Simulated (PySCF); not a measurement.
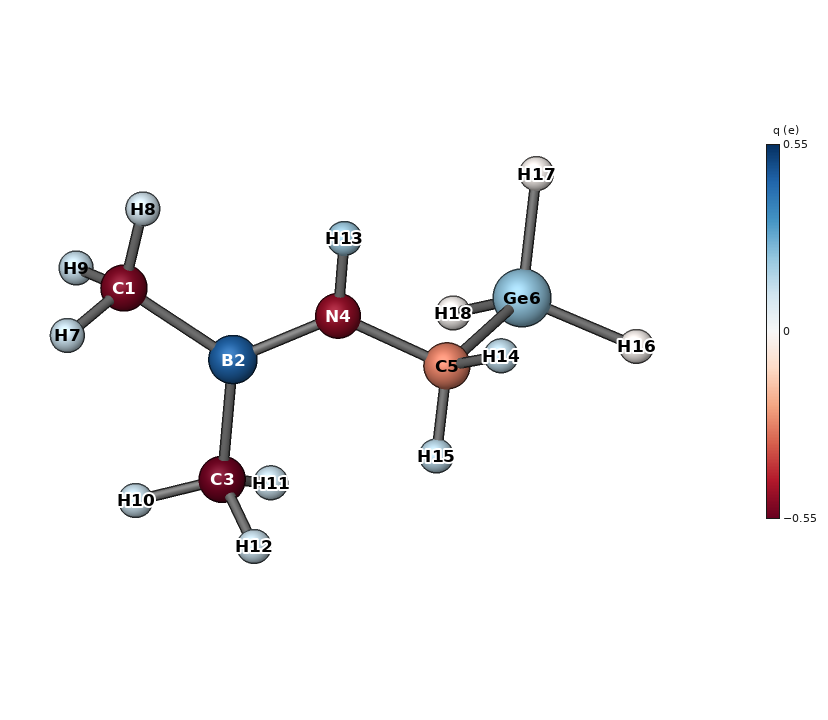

Atoms are coloured by their Mulliken charges. Computed geometry: GFN2-xTB optimisation. No frequency run is at hand to confirm it as a minimum. Properties computed with PBE0/pcSseg-1, gas phase (PySCF 2.14.0).

Question: Which atom carries the highest charge (most positive or least negative)?

Answer: B2 (0.45 e).

Question: And the lowest?

Answer: C3 (−0.54 e).

List the Mulliken charges.

```csv
atom,value (e)
C1,−0.51
B2,0.45
C3,−0.54
N4,−0.49
C5,−0.28
Ge6,0.22
H7,0.12
H8,0.10
H9,0.12
H10,0.12
H11,0.12
H12,0.12
H13,0.20
H14,0.14
H15,0.15
H16,−0.02
H17,−0.02
H18,−0.01
```

Mulliken values depend strongly on the basis set and can even reverse the polarity of a bond. The geometry is semi-empirical. Around B, Ge such bond lengths and angles can be off by a tenth of an ångström or more and by several degrees, and values that hang on the shape move with them.

Time and hardware: the PBE0/pcSseg-1 NMR shielding run behind this (18 atoms in its input) took 72 s of wall time on one thread of Arm Neoverse N1, with a peak memory of 0.99 GiB. The host was shared, so the time is rough.
